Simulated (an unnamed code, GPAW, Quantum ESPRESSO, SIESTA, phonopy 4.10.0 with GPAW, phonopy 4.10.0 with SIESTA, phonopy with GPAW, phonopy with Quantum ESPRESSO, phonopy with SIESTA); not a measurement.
# Rb3SI (Pm-3m): modes at Γ in several programs, part 2 of 3

Wanted: relaxed cell and Γ modes of Rb3SI (Pm-3m), from more than one program.

Quantum ESPRESSO 7.5; DFT PBE, plane waves, GBRV ultrasoft pseudopotentials (first level; the others are named where they enter).

So far, highest optical zone-centre mode (no LO-TO term) (cm⁻¹): step 5 (from forces to phonons, Quantum ESPRESSO PBE (own cell)) 174.

The structure was built from a prototype and need not be the compound's stable phase.

## Step 8: Force constants by phonopy, GPAW PBE (own cell)

Level of this step: DFT PBE, scalar-relativistic, plane waves, GPAW PAW setups (phonopy 4.10.0 with GPAW).

File phonons.py:

```python
import numpy as np
import phonopy

ph = phonopy.load('phonopy_disp.yaml', produce_fc=False, is_nac=False)
f = np.load('forces.npy')
ph.forces = f - f.mean(axis=1, keepdims=True)
ph.produce_force_constants()
ph.symmetrize_force_constants()
ph.run_qpoints([[0, 0, 0]])
print('THz', np.round(ph.qpoints.frequencies[0], 3))
ph.set_irreps([0, 0, 0], degeneracy_tolerance=0.05)
ph.show_irreps()
```

Started as:

```sh
> python phonons.py
```

The log of the run:

```text
THz [-0.734 -0.734 -0.734 -0.367 -0.367 -0.367 -0.    -0.     0.     1.817
  1.817  1.817  5.205  5.205  5.205]

-------------------------------
  Irreducible representations
-------------------------------
q-point: [0. 0. 0.]
Point group: m-3m
Point group at q-point: m-3m

Original rotation matrices:

     1         2         3         4         5         6
 --------  --------  --------  --------  --------  --------
  1  0  0  -1  0  0   0 -1  0   0  1  0  -1  0  0   1  0  0
  0  1  0   0 -1  0   1  0  0  -1  0  0   0 -1  0   0  1  0
  0  0  1   0  0 -1   0  0  1   0  0 -1   0  0  1   0  0 -1

     7         8         9        10        11        12
 --------  --------  --------  --------  --------  --------
  0  1  0   0 -1  0   1  0  0  -1  0  0   0 -1  0   0  1  0
 -1  0  0   1  0  0   0 -1  0   0  1  0  -1  0  0   1  0  0
  0  0  1   0  0 -1   0  0 -1   0  0  1   0  0 -1   0  0  1

    13        14        15        16        17        18
 --------  --------  --------  --------  --------  --------
 -1  0  0   1  0  0   0  1  0   0 -1  0   0  0  1   0  0 -1
  0  1  0   0 -1  0   1  0  0  -1  0  0   1  0  0  -1  0  0
  0  0 -1   0  0  1   0  0 -1   0  0  1   0  1  0   0 -1  0

    19        20        21        22        23        24
 --------  --------  --------  --------  --------  --------
  0  0  1   0  0 -1   0  0  1   0  0 -1   0  0  1   0  0 -1
  0 -1  0   0  1  0  -1  0  0   1  0  0   0  1  0   0 -1  0
  1  0  0  -1  0  0   0 -1  0   0  1  0  -1  0  0   1  0  0

    25        26        27        28        29        30
 --------  --------  --------  --------  --------  --------
  0  0 -1   0  0  1   0  0 -1   0  0  1   0  0 -1   0  0  1
  1  0  0  -1  0  0   0 -1  0   0  1  0  -1  0  0   1  0  0
  0 -1  0   0  1  0  -1  0  0   1  0  0   0  1  0   0 -1  0

    31        32        33        34        35        36
 --------  --------  --------  --------  --------  --------
  0  0 -1   0  0  1   0  1  0   0 -1  0   1  0  0  -1  0  0
[...]
37        38        39        40        41        42
 --------  --------  --------  --------  --------  --------
[...]
43        44        45        46        47        48
 --------  --------  --------  --------  --------  --------
[...]
Transformation matrix:

 1.000  0.000  0.000
 0.000  1.000  0.000
 0.000  0.000  1.000

Rotation matrices after transformation matrix:

     E         i        C4        S4       C4^2       sgh
 --------  --------  --------  --------  --------  --------
[...]
C4        S4       C4^2       sgh       C2        sgd
 --------  --------  --------  --------  --------  --------
[...]
C4^2       sgh       C2        sgd       C3        S6
 --------  --------  --------  --------  --------  --------
[...]
C2        sgd       C3        S6        C4        S4
 --------  --------  --------  --------  --------  --------
[...]
C3        S6        C2        sgd       C3        S6
 --------  --------  --------  --------  --------  --------
[...]
C4        S4        C3        S6        C4        S4
 --------  --------  --------  --------  --------  --------
[...]
0  1  0   0 -1  0   0  0  1   0  0 -1   0  0  1   0  0 -1
  1  0  0  -1  0  0   1  0  0  -1  0  0   0 -1  0   0  1  0

    C3        S6        C2        sgd       C3        S6
 --------  --------  --------  --------  --------  --------
  0 -1  0   0  1  0  -1  0  0   1  0  0   0 -1  0   0  1  0
  0  0  1   0  0 -1   0  0  1   0  0 -1   0  0 -1   0  0  1
 -1  0  0   1  0  0   0  1  0   0 -1  0   1  0  0  -1  0  0

    C2        sgd       C3        S6        C4        S4
 --------  --------  --------  --------  --------  --------
 -1  0  0   1  0  0   0  1  0   0 -1  0   1  0  0  -1  0  0
  0  0 -1   0  0  1   0  0 -1   0  0  1   0  0 -1   0  0  1
  0 -1  0   0  1  0  -1  0  0   1  0  0   0  1  0   0 -1  0

Character table:

  1 (  -0.734): T1u
    ( 3,   0.0) ( 3, 180.0) ( 1,   0.0) ( 1, 180.0) ( 1, 180.0) ( 1,   0.0)
    ( 1,   0.0) ( 1, 180.0) ( 1, 180.0) ( 1,   0.0) ( 1, 180.0) ( 1,   0.0)
    ( 1, 180.0) ( 1,   0.0) ( 1, 180.0) ( 1,   0.0) ( 0,   0.0) ( 0,   0.0)
    ( 1, 180.0) ( 1,   0.0) ( 0,   0.0) ( 0,   0.0) ( 1,   0.0) ( 1, 180.0)
    ( 0,   0.0) ( 0,   0.0) ( 1, 180.0) ( 1,   0.0) ( 0,   0.0) ( 0,   0.0)
    ( 1,   0.0) ( 1, 180.0) ( 0,   0.0) ( 0,   0.0) ( 1,   0.0) ( 1, 180.0)
    ( 0,   0.0) ( 0,   0.0) ( 1, 180.0) ( 1,   0.0) ( 0,   0.0) ( 0,   0.0)
    ( 1, 180.0) ( 1,   0.0) ( 0,   0.0) ( 0,   0.0) ( 1,   0.0) ( 1, 180.0)

  4 (  -0.367): T2u
    ( 3,   0.0) ( 3, 180.0) ( 1, 180.0) ( 1,   0.0) ( 1, 180.0) ( 1,   0.0)
    ( 1, 180.0) ( 1,   0.0) ( 1, 180.0) ( 1,   0.0) ( 1,   0.0) ( 1, 180.0)
    ( 1, 180.0) ( 1,   0.0) ( 1,   0.0) ( 1, 180.0) ( 0,   0.0) ( 0,   0.0)
    ( 1,   0.0) ( 1, 180.0) ( 0,   0.0) ( 0,   0.0) ( 1, 180.0) ( 1,   0.0)
    ( 0,   0.0) ( 0,   0.0) ( 1,   0.0) ( 1, 180.0) ( 0,   0.0) ( 0,   0.0)
    ( 1, 180.0) ( 1,   0.0) ( 0,   0.0) ( 0,   0.0) ( 1, 180.0) ( 1,   0.0)
    ( 0,   0.0) ( 0,   0.0) ( 1,   0.0) ( 1, 180.0) ( 0,   0.0) ( 0,   0.0)
    ( 1,   0.0) ( 1, 180.0) ( 0,   0.0) ( 0,   0.0) ( 1, 180.0) ( 1,   0.0)

  7 (  -0.000): T1u
[...]
10 (   1.817): T1u
[...]
13 (   5.205): T1u
    ( 3,   0.0) ( 3, 180.0) ( 1,   0.0) ( 1, 180.0) ( 1, 180.0) ( 1,   0.0)
    ( 1,   0.0) ( 1, 180.0) ( 1, 180.0) ( 1,   0.0) ( 1, 180.0) ( 1,   0.0)
    ( 1, 180.0) ( 1,   0.0) ( 1, 180.0) ( 1,   0.0) ( 0,   0.0) ( 0,   0.0)
    ( 1, 180.0) ( 1,   0.0) ( 0,   0.0) ( 0,   0.0) ( 1,   0.0) ( 1, 180.0)
    ( 0,   0.0) ( 0,   0.0) ( 1, 180.0) ( 1,   0.0) ( 0,   0.0) ( 0,   0.0)
    ( 1,   0.0) ( 1, 180.0) ( 0,   0.0) ( 0,   0.0) ( 1,   0.0) ( 1, 180.0)
    ( 0,   0.0) ( 0,   0.0) ( 1, 180.0) ( 1,   0.0) ( 0,   0.0) ( 0,   0.0)
    ( 1, 180.0) ( 1,   0.0) ( 0,   0.0) ( 0,   0.0) ( 1,   0.0) ( 1, 180.0)
```

Worked out from the results:

```
highest optical zone-centre mode (no LO-TO term) : 173.6 cm⁻¹
lowest optical zone-centre mode                  : -24.48 cm⁻¹
```

No LO-TO term; unit eigenvectors of the mass-weighted matrix. The modes at Γ (shares of kinetic energy by element, %) (negative means imaginary):

```csv
mode,frequency (cm⁻¹),symmetry,I %,S %,Rb %
1,-24.5,T1u,60,0,40
2,-24.5,T1u,60,0,40
3,-24.5,T1u,60,0,40
4,-12.2,T2u,0,0,100
5,-12.2,T2u,0,0,100
6,-12.2,T2u,0,0,100
7,0.0,T1u,31,8,62
8,0.0,T1u,31,8,62
9,0.0,T1u,31,8,62
10,60.6,T1u,10,21,69
11,60.6,T1u,10,21,69
12,60.6,T1u,10,21,69
13,173.6,T1u,0,71,29
14,173.6,T1u,0,71,29
15,173.6,T1u,0,71,29
```

The highest optical mode goes from 174.0 cm⁻¹ in the first level to 173.6 cm⁻¹, in a cell 0.1 % larger.

## Step 9: Side by side: Quantum ESPRESSO PBE GBRV ultrasoft 40 (own cell) and GPAW PBE 500 (own cell)

Modes are matched by rank at each shared wavevector, so modes of unlike symmetry can be paired where their order differs.

Numbers from this step:

* root-mean-square difference: 0.77 cm⁻¹
* largest difference: 1.02 cm⁻¹

Mode numbers are those of the first run; the acoustic modes at Γ are left out. Frequencies side by side, by row:

```csv
q (reciprocal lattice),mode,Quantum ESPRESSO PBE GBRV ultrasoft 40 (own cell) (cm⁻¹),GPAW PBE 500 (own cell) (cm⁻¹)
0 0 0,1,-25.47,-24.48
0 0 0,2,-25.47,-24.48
0 0 0,3,-25.47,-24.48
0 0 0,4,-11.8,-12.25
0 0 0,5,-11.8,-12.25
0 0 0,6,-11.8,-12.25
0 0 0,10,61.61,60.59
0 0 0,11,61.61,60.59
0 0 0,12,61.61,60.59
0 0 0,13,174,173.6
0 0 0,14,174,173.6
0 0 0,15,174,173.6
```

The largest difference on the solved modes is 1.02 cm⁻¹, 0.59 % of the first level's highest frequency.

## Step 10: Relaxing the cell, SIESTA PBE SZP

A level has its own equilibrium cell, which is sought here; levels that aren't relaxed below take the first one's cell. Strictly confined atomic orbitals (SZP) keep the basis small; forces then carry an error of the basis and a ripple from the real-space grid.

This step: DFT PBE, numerical atomic orbitals (SZP), PseudoDojo norm-conserving pseudopotentials converted to PSML (SIESTA 5.4.2).

File relax.py:

```python
import os
import numpy as np
from ase.io import read, write
from ase.units import Rydberg
from ase.calculators.siesta import Siesta
from ase.calculators.siesta.parameters import Species
from ase.constraints import FixSymmetry
from ase.optimize import BFGS
from ase.filters import FrechetCellFilter

def calculator(label):
    return Siesta(label='siesta', directory=label, command='mpirun -n 2 siesta < PREFIX.fdf > PREFIX.out', xc='PBE', basis_set='SZP',
                  energy_shift=0.005 * Rydberg, mesh_cutoff=800 * Rydberg, spin='non-polarized', pseudo_path=os.path.abspath('pseudo'), symlink_pseudos=True,
                  species=[Species(symbol=e, basis_set='SZP', pseudopotential=e + '.psml') for e in ['I', 'S', 'Rb']],
                  fdf_arguments={'kgrid.MonkhorstPack': ['4 0 0 0.0', '0 4 0 0.0', '0 0 4 0.0'], 'SCF.DM.Tolerance': 1e-6, 'MaxSCFIterations': 200, 'SCF.MustConverge': True,
                                 'ElectronicTemperature': '0.01 eV', 'SCF.Mixer.Weight': 0.2, 'SCF.Mixer.History': 8, 'Diag.ParallelOverK': True,
                                 'Grid.CellSampling': ['0.5 0.5 0.0', '0.5 0.0 0.5', '0.0 0.5 0.5']})

atoms = read('POSCAR')
atoms.set_constraint(FixSymmetry(atoms, symprec=1e-3))
atoms.calc = calculator('relax')
opt = BFGS(FrechetCellFilter(atoms), trajectory='relax.traj')
if not opt.run(fmax=0.002, steps=80):
    raise RuntimeError('relaxation not converged')
print('cell', atoms.cell.cellpar().round(4), 'volume per atom', round(atoms.get_volume() / len(atoms), 4))
```

File POSCAR:

```
I  S  Rb
 1.0000000000000000
     6.3431790999999977    0.0000000000000000    0.0000000000000000
     0.0000000000000000    6.3431790999999977    0.0000000000000000
     0.0000000000000000    0.0000000000000000    6.3431790999999977
 I   S   Rb 
   1   1   3
Direct
  0.0000000000000000  0.0000000000000000  0.0000000000000000
  0.5000000000000000  0.5000000000000000  0.5000000000000000
  0.5000000000000000  0.5000000000000000  0.0000000000000000
  0.5000000000000000  0.0000000000000000  0.5000000000000000
  0.0000000000000000  0.5000000000000000  0.5000000000000000
```

Started as:

```sh
> python relax.py
```

The log of the run:

```text
[clock times left out]
Step          Energy          fmax
BFGS:    0    -2865.610935        0.332991
BFGS:    1    -2865.615590        0.321229
BFGS:    2    -2865.676867        0.001641
cell [ 6.5164  6.5164  6.5164 90.     90.     90.    ] volume per atom 55.3406
```

Relaxation path:

```csv
step,energy less that of the first step (eV),volume (Å³)
1,0.0000,255.22
2,-0.0047,255.95
3,-0.0659,276.70
```

```csv
"conventional cell, symmetrised",before,after,change
a (Å),6.343,6.516,+2.7 %
b (Å),6.343,6.516,+2.7 %
c (Å),6.343,6.516,+2.7 %
volume (Å³/atom),51.04,55.34,+8.4 %
```

The relaxed structure:

```xyz
5
Lattice="6.5164 0.0000 0.0000 0.0000 6.5164 0.0000 0.0000 0.0000 6.5164" Properties=species:S:1:pos:R:3 pbc="T T T"
I     0.0000    0.0000    0.0000
S     3.2582    3.2582    3.2582
Rb    3.2582    3.2582    0.0000
Rb    3.2582    0.0000    3.2582
Rb    0.0000    3.2582    3.2582
```

Numbers from this step:

```
volume per atom : 55.34 Å³
```

Its volume is 8.4 % above that of the first level, more than one functional should allow: the basis or the potentials of one of the two are at fault.

## Step 11: Displaced cells, SIESTA PBE SZP (own cell)

File forces.py:

```python
import os
import numpy as np
from ase.io import read, write
from ase.units import Rydberg
from ase.calculators.siesta import Siesta
from ase.calculators.siesta.parameters import Species
from glob import glob

def calculator(label):
    return Siesta(label='siesta', directory=label, command='mpirun -n 2 siesta < PREFIX.fdf > PREFIX.out', xc='PBE', basis_set='SZP',
                  energy_shift=0.005 * Rydberg, mesh_cutoff=800 * Rydberg, spin='non-polarized', pseudo_path=os.path.abspath('pseudo'), symlink_pseudos=True,
                  species=[Species(symbol=e, basis_set='SZP', pseudopotential=e + '.psml') for e in ['I', 'S', 'Rb']],
                  fdf_arguments={'kgrid.MonkhorstPack': ['4 0 0 0.0', '0 4 0 0.0', '0 0 4 0.0'], 'SCF.DM.Tolerance': 1e-6, 'MaxSCFIterations': 200, 'SCF.MustConverge': True,
                                 'ElectronicTemperature': '0.01 eV', 'SCF.Mixer.Weight': 0.2, 'SCF.Mixer.History': 8, 'Diag.ParallelOverK': True,
                                 'Grid.CellSampling': ['0.5 0.5 0.0', '0.5 0.0 0.5', '0.0 0.5 0.5']})

forces = []
for name in sorted(glob('POSCAR-*')):
    atoms = read(name, format='vasp')
    atoms.calc = calculator(name.replace('POSCAR', 'disp'))
    forces.append(atoms.get_forces())
    print(name, 'energy', round(atoms.get_potential_energy(), 6), 'eV  largest force', round(float(abs(forces[-1]).max()), 5), 'eV/A', flush=True)
np.save('forces.npy', np.array(forces))
```

File POSCAR:

```
I  S  Rb
 1.0000000000000000
     6.5163535999999960    0.0000000000000000    0.0000000000000000
     0.0000000000000000    6.5163535999999960    0.0000000000000000
     0.0000000000000000    0.0000000000000000    6.5163535999999960
 I   S   Rb 
   1   1   3
Direct
  0.0000000000000000  0.0000000000000000  0.0000000000000000
  0.5000000000000000  0.5000000000000000  0.5000000000000000
  0.5000000000000000  0.5000000000000000  0.0000000000000000
  0.5000000000000000  0.0000000000000000  0.5000000000000000
  0.0000000000000000  0.5000000000000000  0.5000000000000000
```

File displace.py:

```python
import phonopy
from phonopy.interface.calculator import read_crystal_structure, write_supercells_with_displacements

cell, info = read_crystal_structure('POSCAR', interface_mode='vasp')
ph = phonopy.Phonopy(cell, supercell_matrix=[1, 1, 1], primitive_matrix='P')
ph.generate_displacements(distance=0.02)
write_supercells_with_displacements('vasp', ph.supercell, ph.supercells_with_displacements)
ph.save('phonopy_disp.yaml')
print(len(ph.supercells_with_displacements), 'displaced supercells of', len(ph.supercell), 'atoms')
```

Started as:

```sh
> python displace.py
> python forces.py
```

The log of the run:

```text
POSCAR-001 energy -2865.676885 eV  largest force 0.00568 eV/A
POSCAR-002 energy -2865.676235 eV  largest force 0.06329 eV/A
POSCAR-003 energy -2865.67654 eV  largest force 0.05427 eV/A
```

Worked out from the results:

```
net force left over, by displaced cell : 0, 0, 0 eV/Å
```

The largest force components lie between 0.0057 and 0.063 eV/Å.

## Step 12: Force constants by phonopy, SIESTA PBE SZP (own cell)

phonons.py is that of step 8.

Started as:

```sh
> python phonons.py
```

The log of the run:

```text
THz [-1.922 -1.922 -1.922 -0.87  -0.87  -0.87  -0.    -0.     0.     1.962
  1.962  1.962  5.691  5.691  5.691]

-------------------------------
  Irreducible representations
-------------------------------
q-point: [0. 0. 0.]
Point group: m-3m
Point group at q-point: m-3m

Original rotation matrices:

     1         2         3         4         5         6
 --------  --------  --------  --------  --------  --------
  1  0  0  -1  0  0   0 -1  0   0  1  0  -1  0  0   1  0  0
  0  1  0   0 -1  0   1  0  0  -1  0  0   0 -1  0   0  1  0
  0  0  1   0  0 -1   0  0  1   0  0 -1   0  0  1   0  0 -1

     7         8         9        10        11        12
 --------  --------  --------  --------  --------  --------
[...]
13        14        15        16        17        18
 --------  --------  --------  --------  --------  --------
[...]
37        38        39        40        41        42
[...]
43        44        45        46        47        48
[...]
Transformation matrix:

 1.000  0.000  0.000
 0.000  1.000  0.000
[...]
C2        sgd       C3        S6        C4        S4
[...]
C3        S6        C2        sgd       C3        S6
[...]
C4        S4        C3        S6        C4        S4
[...]
C3        S6        C2        sgd       C3        S6
 --------  --------  --------  --------  --------  --------
[...]
C2        sgd       C3        S6        C4        S4
 --------  --------  --------  --------  --------  --------
[...]
0  0 -1   0  0  1   0  0 -1   0  0  1   0  0 -1   0  0  1
  0 -1  0   0  1  0  -1  0  0   1  0  0   0  1  0   0 -1  0

Character table:

  1 (  -1.922): T2u
    ( 3,   0.0) ( 3, 180.0) ( 1, 180.0) ( 1,   0.0) ( 1, 180.0) ( 1,   0.0)
    ( 1, 180.0) ( 1,   0.0) ( 1, 180.0) ( 1,   0.0) ( 1,   0.0) ( 1, 180.0)
    ( 1, 180.0) ( 1,   0.0) ( 1,   0.0) ( 1, 180.0) ( 0,   0.0) ( 0,   0.0)
[...]
4 (  -0.870): T1u
[...]
7 (  -0.000): T1u
[...]
10 (   1.962): T1u
[...]
13 (   5.691): T1u
[...]
( 0,   0.0) ( 0,   0.0) ( 1, 180.0) ( 1,   0.0) ( 0,   0.0) ( 0,   0.0)
    ( 1, 180.0) ( 1,   0.0) ( 0,   0.0) ( 0,   0.0) ( 1,   0.0) ( 1, 180.0)
```

Worked out from the results:

- highest optical zone-centre mode (no LO-TO term): 189.8 cm⁻¹
- lowest optical zone-centre mode: -64.11 cm⁻¹

No LO-TO term; unit eigenvectors of the mass-weighted matrix. Modes at Γ, with each element's share of the kinetic energy (negative means imaginary):

```csv
mode,frequency (cm⁻¹),symmetry,I %,S %,Rb %
1,-64.1,T2u,0,0,100
2,-64.1,T2u,0,0,100
3,-64.1,T2u,0,0,100
4,-29.0,T1u,61,0,39
5,-29.0,T1u,61,0,39
6,-29.0,T1u,61,0,39
7,0.0,T1u,31,8,62
8,0.0,T1u,31,8,62
9,0.0,T1u,31,8,62
10,65.4,T1u,8,20,72
11,65.4,T1u,8,20,72
12,65.4,T1u,8,20,72
13,189.8,T1u,0,72,28
14,189.8,T1u,0,72,28
15,189.8,T1u,0,72,28
```

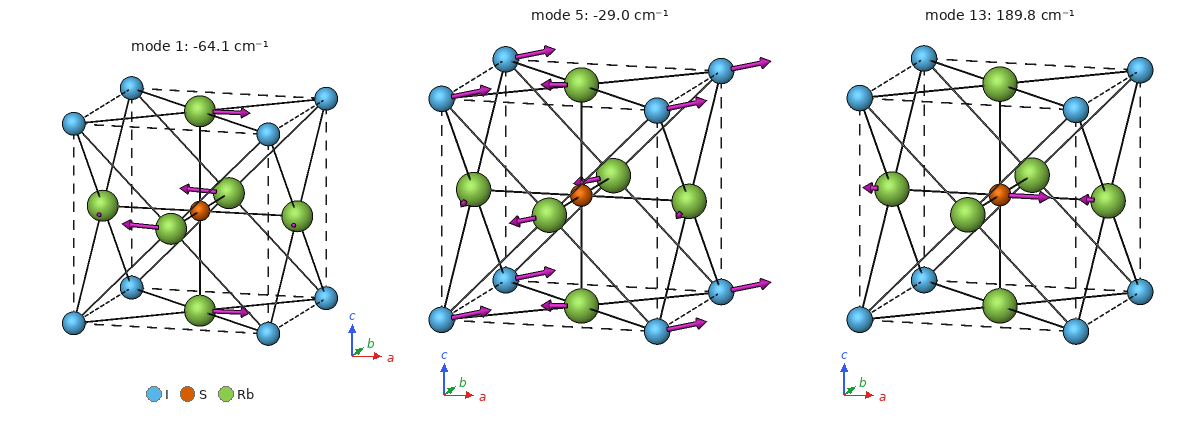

Displacement patterns of modes 1, 5 and 13 at Γ; arrows are exaggerated. Some periodic images of atoms are drawn too.

The highest optical mode goes from 174 cm⁻¹ in the first level to 190 cm⁻¹, in a cell 8.4 % larger.

## Step 13: The two compared: Quantum ESPRESSO PBE GBRV ultrasoft 40 (own cell) and SIESTA PBE SZP (own cell)

Numbers from this step:

```yaml
root_mean_square_difference: 27.45 cm⁻¹
largest_difference: 52.31 cm⁻¹
```

Optical modes, paired by symmetry label. Frequencies side by side, by row:

```csv
q (reciprocal lattice),mode,Quantum ESPRESSO PBE GBRV ultrasoft 40 (own cell) (cm⁻¹),SIESTA PBE SZP (own cell) (cm⁻¹)
0 0 0,1,-25.47,-29.03
0 0 0,2,-25.47,-29.03
0 0 0,3,-25.47,-29.03
0 0 0,4,-11.8,-64.11
0 0 0,5,-11.8,-64.11
0 0 0,6,-11.8,-64.11
0 0 0,10,61.61,65.44
0 0 0,11,61.61,65.44
0 0 0,12,61.61,65.44
0 0 0,13,174,189.8
0 0 0,14,174,189.8
0 0 0,15,174,189.8
```

The largest difference on the solved modes is 52.3 cm⁻¹, 30 % of the first level's highest frequency, on a mode that goes from 12i to 64i cm⁻¹.

## Step 14: Forces on displaced atoms, GPAW PBE szp(dzp)

Atomic orbitals (szp(dzp)) on a grid make a smaller and less complete basis than plane waves.

This step: DFT PBE, scalar-relativistic, numerical atomic orbitals (szp(dzp)), GPAW PAW setups (GPAW 26.7.0).

File forces.py:

```python
import os
import numpy as np
from ase.io import read, write
from gpaw import GPAW, FermiDirac
from glob import glob
from ase.parallel import parprint, world

def calculator(label):
    return GPAW(mode='lcao', basis='szp(dzp)', h=0.14, xc='PBE', kpts={'size': (4, 4, 4), 'gamma': True},
                occupations=FermiDirac(0.01), convergence={'density': 1e-7}, maxiter=200, txt=label + '.txt')

forces = []
for name in sorted(glob('POSCAR-*')):
    atoms = read(name, format='vasp')
    atoms.calc = calculator(name.replace('POSCAR', 'disp'))
    forces.append(atoms.get_forces())
    parprint(name, 'energy', round(atoms.get_potential_energy(), 6), 'eV  largest force', round(float(abs(forces[-1]).max()), 5), 'eV/A', flush=True)
if world.rank == 0:
    np.save('forces.npy', np.array(forces))
```

File POSCAR:

```
I  S  Rb
 1.0000000000000000
     6.3431790999999977    0.0000000000000000    0.0000000000000000
     0.0000000000000000    6.3431790999999977    0.0000000000000000
     0.0000000000000000    0.0000000000000000    6.3431790999999977
 I   S   Rb 
   1   1   3
Direct
  0.0000000000000000  0.0000000000000000  0.0000000000000000
  0.5000000000000000  0.5000000000000000  0.5000000000000000
  0.5000000000000000  0.5000000000000000  0.0000000000000000
  0.5000000000000000  0.0000000000000000  0.5000000000000000
  0.0000000000000000  0.5000000000000000  0.5000000000000000
```

displace.py is that of step 11.

Started as:

```sh
> python displace.py
> mpirun -n 2 gpaw python forces.py
```

The log of the run:

```text
POSCAR-001 energy -12.29829 eV  largest force 0.00541 eV/A
POSCAR-002 energy -12.297001 eV  largest force 0.10617 eV/A
POSCAR-003 energy -12.297864 eV  largest force 0.07253 eV/A
```

Worked out from the results:

```yaml
net_force_left_over_by_displaced_cell: 0.00192, 0.02266, 0.0035 eV/Å
```

The largest force components lie between 0.0054 and 0.11 eV/Å. The forces don't sum to zero: up to 0.023 eV/Å is left over, a ripple of the grid that the frequencies inherit.

[end of part 2 of 3]

[Host names and launcher messages were left out of these logs when they were recorded.]

[Logs are printed without paths, hosts, clocks, repeated set-up lines and the standing remarks that a program may print on its own settings, such as how far it seeks lower states.]

[Hosts, paths, dates, database ids (printed as entryN), source tags and the programs' standing remarks are cut or masked in the printed files.]
